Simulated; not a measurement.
Consider Tb2ThP3.

Input

```
crystal:
  lattice:
    - [5.0676234287, 0.0, 0.0]
    - [0.0, 5.0676234287, 0.0]
    - [0.0, 0.0, 9.9997372188]
  atoms:
    - { symbol: Tb, position: [0.0, 0.0, 0.6558234653] }
    - { symbol: Tb, position: [0.0, 0.0, 0.3441765347] }
    - { symbol: Th, position: [0.0, 0.0, 0.0] }
    - { symbol: P, position: [0.0, 0.5, 0.0] }
    - { symbol: P, position: [0.5, 0.0, 0.0] }
    - { symbol: P, position: [0.5, 0.5, 0.5] }
basis:
  ecutwfc: 690
kpoints:
  mp_grid: { grid: [8, 8, 4] }
hamiltonian:
  xc: pbe
  pseudopotentials:
    kind: paw
    paw: { Tb: "pseudopotentials/pbe/nc/lanthanide_3plus/Tb.nc.paw" }
scf:
  occupations: { method: gaussian, width: 0.1 }
output:
  forces: true
  stress: true
  eigenvalues: true
  write_density: true
  write_potential: true
  elf: true
  volumetric_format: npy
relax:
  adjacent_minimum: "off"
  f_tol: 0.01
  max_steps: 80
  cell: { stress_tol: 0.05 }
```

Launched as:

```sh
dft run input.yaml --threads 1 --pin off --max-ram 2560MiB --backend cpu --events-out ev --progress --plain --runs-dir out
```

Below, planes, directions and counts refer to the conventional cell (a = 5.05 Å, b = 5.05 Å, c = 9.75 Å, α = 90.00°, β = 90.00°, γ = 90.00°).

The fields are those of the run's last geometry, not of the input's.

Space group P4/mmm; a structure generated by program, which may or may not match a known phase; computed without spin polarisation; no Hubbard U on the f states and no spin–orbit coupling.

Level of theory: DFT PBE, scalar-relativistic, plane waves, PAW; 4f electrons in the core of a trivalent norm-conserving potential.

What can the converged valence pseudo-density and electron localisation function tell about the bonding?

Answer. Th–P (2.53 Å): ρ is about 0.64 e/Å³ halfway; the ELF peaks at about 0.80 in the valence shell of P, 0.8 Å from its nucleus, and drops to about 0.45 between the two atoms.

Metal or insulator at this level of theory?

Answer. It is metallic or semimetallic at this level of theory: no gap opens.

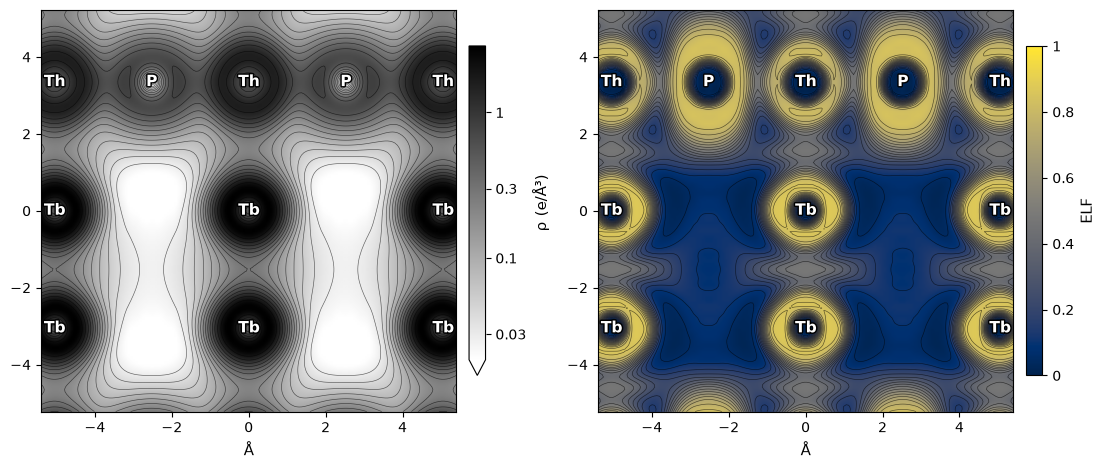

Computed valence pseudo-density and electron localisation function on the (100) plane of the conventional cell, in this order. 

In a pseudopotential calculation such maps are meaningful between the atoms, not at the nuclei.

The PBE cell relaxation behind this (6 atoms in its input) needed 6.3 min on one thread of Arm Neoverse V1, with a peak memory of 0.96 GiB. The host was shared, and the program was a development build.
